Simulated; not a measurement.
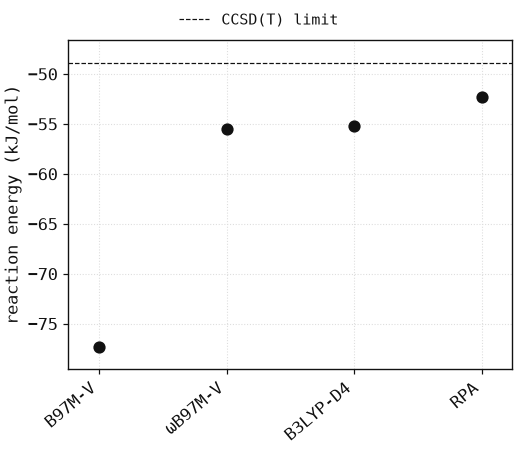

Electronic reaction energy of C₂H₅FMg (C[CH2][Mg][F]) + H₂ ([H][H]) → MgHF ([F][MgH]) + C₂H₆ (CC) (SMILES in brackets) at several levels (functionals in def2-TZVPP unless a basis is named), isolated molecules at PBE0-D4 triple-zeta geometries, minima by their frequencies, no zero-point or thermal terms. The line is frozen-core CCSD(T) at the basis limit (MP2 extrapolated from triple and quadruple zeta, plus CCSD(T) less MP2 in a smaller set). RPA holds a correlation term that converges slowly with the basis, so part of the distance to the limit is basis error.

**What do zero-point energy and temperature add?**

Zero-point change 15.3 kJ/mol; at 298.15 K and 1 bar the CCSD(T) limit plus thermal terms gives an enthalpy of reaction of −38.1 and a free energy of −38.8 kJ/mol (harmonic PBE0-D4 modes, ideal gas).

**What range do the values span, the line included?**

From −77.3 kJ/mol (B97M-V) to −48.9 kJ/mol (CCSD(T) limit).

Caveats: outer-core shells are correlated without core-valence functions, which makes the correlated values less sure; one conformer of each flexible molecule.
